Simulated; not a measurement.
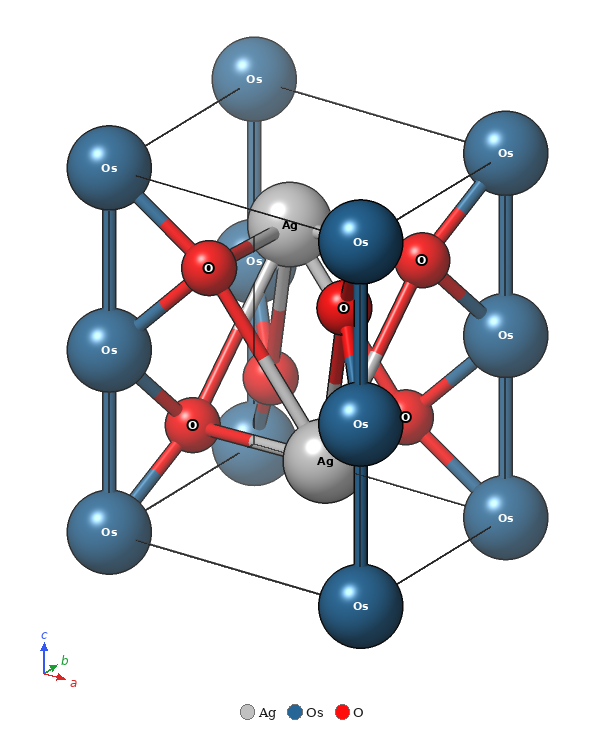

Shown here is a ball-and-stick view of the crystal, taken slightly off an axis. The conventional unit cell is outlined; an atom on or near a face, edge or corner is repeated at each equivalent position. Cell: a = 5.58 Å, b = 5.58 Å, c = 5.21 Å, α = 90.00°, β = 90.00°, γ = 120.00°.

The initial geometry was a structure type filled with these elements by a generator (whether the compound takes this form wasn't checked). Earlier steps of the study, as a rule a relaxation of our own, may have changed the cell and positions, so they can lie some per cent off the listed ones. It was run through an electronic-structure code as a DFT input.

**What structure is drawn here?**

The formula is AgOsO$_{3}$. The symmetry is that of P6_3/mmc (No. 194), on a primitive hexagonal lattice. With Z = 2, the cell contains 2 Ag, 2 Os, 6 O. Neighbours within bonding distance: Ag 12, Os 8 and O 6.

Run with DFT PBE, scalar-relativistic, plane waves, PAW and these settings: an energy cutoff of 420 eV, a 12×12×8 grid in reciprocal space, Gaussian smearing of 0.1 eV, no spin polarisation.

**Is it conducting or gapped at this level?**

A metal: bands cross the Fermi level.

**How are the electrons shared out in a Bader analysis?**

Ag +0.76 e; Os +1.98 e; O -0.91 e.

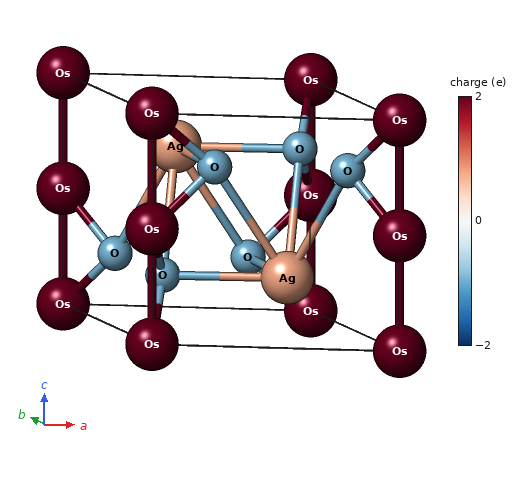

The atoms coloured by those charges. The run's cell of 10 atoms is drawn.

**Is this an equilibrium geometry for the method given?**

Yes. All forces vanish to within 0.01 eV/Å. The pressure is 0.0 GPa, close to zero.

The PBE single point behind this (10 atoms in its input) took 8.8 min on one thread of Intel Xeon at 2.5 GHz (Skylake/Cascade Lake), with a peak memory of 1.3 GiB. Command: `dft run input.yaml --threads 1 --pin off --max-ram 2560MiB --backend cpu --events-out ev --progress --plain --runs-dir out`. The host was shared with other jobs. The program was a development build.
